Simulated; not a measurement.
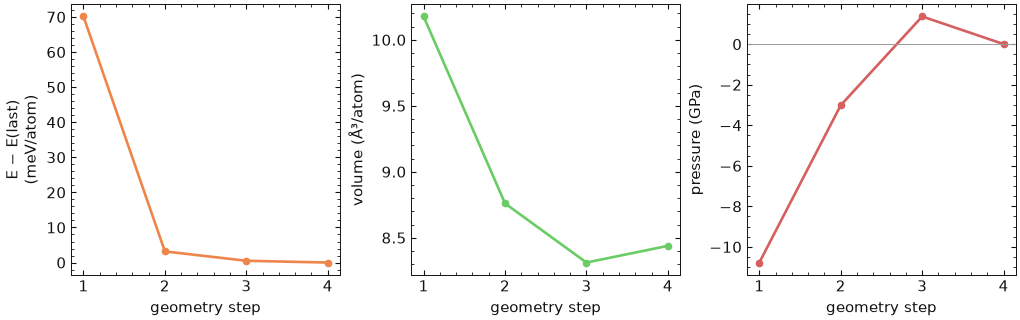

History of a geometry optimisation. Atoms and cell relax. A closing SCF on a freshly chosen basis isn't drawn.

```
crystal:
  lattice:
    - [4.334147, 0.0, 0.0]
    - [0.0, 4.334147, 0.0]
    - [0.0, 0.0, 4.334147]
  atoms:
    - { symbol: H, position: [0.25, 0.0, 0.5] }
    - { symbol: H, position: [0.5, 0.75, 0.0] }
    - { symbol: H, position: [0.75, 0.0, 0.5] }
    - { symbol: H, position: [0.5, 0.25, 0.0] }
    - { symbol: H, position: [0.0, 0.5, 0.75] }
    - { symbol: H, position: [0.0, 0.5, 0.25] }
    - { symbol: Sn, position: [0.0, 0.0, 0.0] }
    - { symbol: Sn, position: [0.5, 0.5, 0.5] }
  symmetry: { tolerance: 0.0003 }
kpoints:
  mp_grid: { grid: [4, 4, 4], shift: [0, 0, 0] }
magnetization:
  spin_polarized: true
scf:
  occupations: { method: gaussian, width: 0.0101 }
hamiltonian:
  pseudopotentials: { kind: paw }
  xc: r2scan
basis:
  ecutwfc: 500
output:
  forces: true
  stress: true
  eigenvalues: true
relax:
  max_steps: 40
  cell: {}
```

Run as:
```bash
dft run input.yaml --threads 1 --pin off --max-ram 2560MiB --backend cpu --events-out ev --progress --plain --runs-dir out
```

How did it end, and what did it gain?

Answer. The optimisation met its thresholds at geometry 4, counting the start as the first. The energy fell by about 70 meV/atom from the first step to the last. All forces vanish by symmetry, so only the cell moves.

What happens to the cell?

Answer. The volume shrinks from 10.2 to 8.4 Å³ per atom (−17 %), as the pressure goes from −11 GPa to about 0 GPa. The start was expanded.

Run time: the run behind this (8 atoms in its input) needed 43 s of wall time on one thread of Intel Xeon Platinum 8375C (Ice Lake). The host was shared, so the time is rough. The program was a development build.
